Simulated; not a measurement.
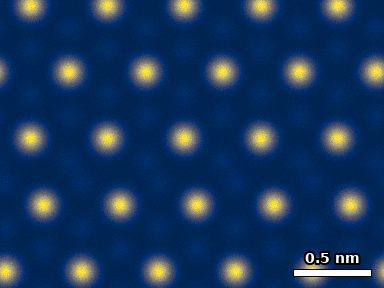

HAADF-like image of AcP₂ (P6/mmm, No. 191) along [001]. The image is simulated as a sum over atoms of Z^1.7, blurred by a 1.30 Å probe (no channelling). Shot noise was added.

One planar defect was built into the perfect crystal by geometry alone, without relaxation. Host structure: coordinates from a relaxation at fixed volume with DFT PBEsol, scalar-relativistic, plane waves, PAW; the starting structure was generated, so it need not be a known form of this composition.

### Where does the periodic pattern break, and how?

A planar fault (a stacking fault or antiphase boundary) runs horizontally about 11 Å below the top edge. The part above it is shifted along the boundary by 1/3 of the 5.09 Å repeat of the rows (1.7 Å to the right, the same as 3.4 Å to the left); both parts keep the same orientation.

Run time: the PBEsol fixed-volume relaxation behind this (3 atoms in its input) took 12 s (wall time) on 4 threads (processor not recorded). The program was a development build.
